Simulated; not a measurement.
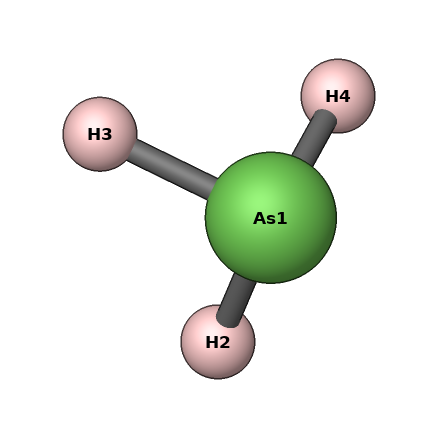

The questions are on Mulliken charges. The computed structure is the end point of a PBE0-D4/def2-TZVP optimisation. No frequency run is at hand to confirm it as a minimum. Method: RKS PBE0-D4/def2-TZVP.

Give the Mulliken charges atom by atom.

| atom | value (e) |
| --- | --- |
| As1 | −0.21 |
| H2 | 0.07 |
| H3 | 0.07 |
| H4 | 0.07 |

Mulliken values depend strongly on the basis set and can even reverse the polarity of a bond.

Timing: the PBE0-D4/def2-TZVP relaxation behind this (4 atoms in its input) took 2.4 s of wall time on 2 threads of Arm Neoverse V1. The host was shared with other jobs. The program was a development build.
